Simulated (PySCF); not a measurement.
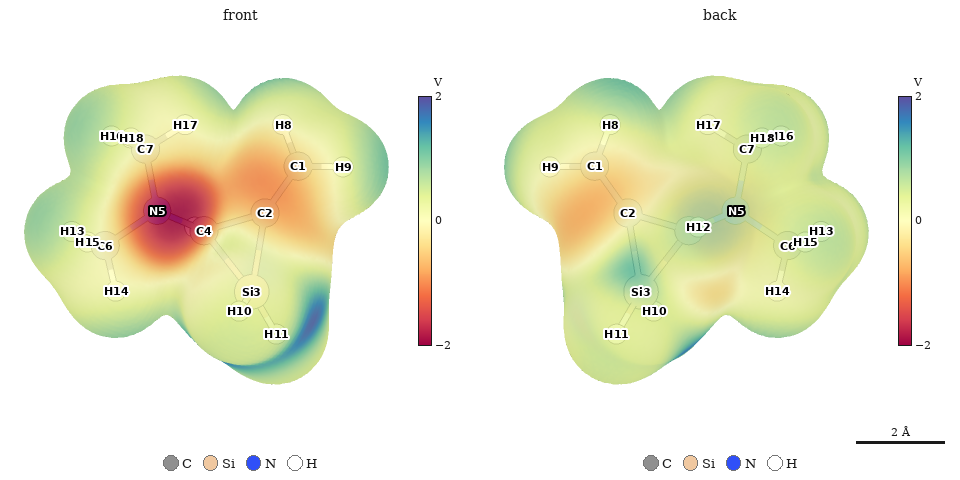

Figure. C$_{5}$H$_{11}$NSi (SMILES C=C1[SiH2][C@H]1N(C)C). The molecular electrostatic potential painted on the density surface at 0.004 e/bohr³, seen from the front and from behind; red is negative and blue positive.

Geometry: GFN2-xTB.

The calculation used PBE0/pcSseg-1, SCF density, gas phase, non-relativistic in PySCF.

Input

```
{"job": {"kind": "nmr", "xc": "PBE0", "basis": "pcSseg-1"}, "charge": 0, "multiplicity": 1}
C     -1.792760     1.953587    -0.325869
C     -1.508987     0.678020    -0.466357
Si    -1.856861    -1.038292    -1.080636
C     -0.503110    -0.316100     0.054438
N      0.825497    -0.244938    -0.496891
C      1.544764    -1.480762    -0.284969
C      1.566165     0.897653    -0.003390
H     -1.197531     2.620272     0.284891
H     -2.639143     2.406349    -0.820870
H     -1.455656    -1.391732    -2.427741
H     -2.942675    -1.792838    -0.475667
H     -0.528568    -0.462884     1.143807
H      2.515527    -1.420457    -0.776953
H      0.976962    -2.300075    -0.725158
H      1.706016    -1.702856     0.783048
H      2.537355     0.933536    -0.497352
H      1.017648     1.804599    -0.247646
H      1.726598     0.863235     1.086899
```

Command:

```sh
OMP_NUM_THREADS=1 python probes_run.py task.json out
```

**Where is the surface potential most negative and most positive?**

The most negative region (about −1.8 V) lies over N5, the most positive (about +1.7 V) over Si3. N5 is a likely acceptor of a hydrogen bond.

**What dipole moment does the calculation give?**

Its dipole moment is 0.47 D.

Cost: the PBE0/pcSseg-1 NMR shielding run behind this (18 atoms in its input) needed 64 s (wall time) on one thread of Arm Neoverse N1, with a peak memory of 0.82 GiB. The host was shared, so the time is rough.
